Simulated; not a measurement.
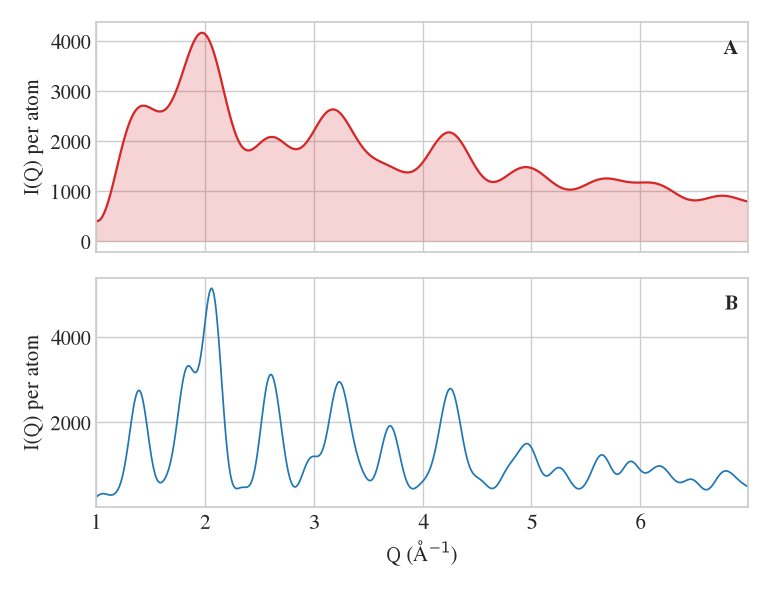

X-ray scattering of spheres cut from the crystal structure of RaSi2 (I4_1/amd, a = 4.750 Å, b = 4.750 Å, c = 14.218 Å, α = 90.00°, β = 90.00°, γ = 90.00°), calculated atom by atom with the Debye equation (B = 0.5 Å², no relaxation of the surface). Structure used: the end point of a relaxation at fixed volume with the program, DFT PBEsol, scalar-relativistic, plane waves, PAW; the starting structure was generated, so it need not be a known form of this composition.

> The spheres are 14 and 36 Å across. Which curve is which?

curve A: 14 Å (47 atoms); curve B: 36 Å (919 atoms). Peak widths go roughly as 2π/D, so the largest sphere has the sharpest peaks.

> Index the main peaks of the largest sphere.

Q ≈ 1.39 Å⁻¹: 101; Q ≈ 2.06 Å⁻¹: 112; Q ≈ 2.60 Å⁻¹: 105 + 200; Q ≈ 3.23 Å⁻¹: 204 + 213 + 116; Q ≈ 3.70 Å⁻¹: 215 + 220; Q ≈ 4.25 Å⁻¹: 312 + 217.

A run of the PBEsol fixed-volume relaxation behind this (6 atoms in its input) took 19 s on 4 threads of Arm Neoverse V1, with a peak memory of 1.1 GiB. The host was shared, so the time is rough. The program was a development build.
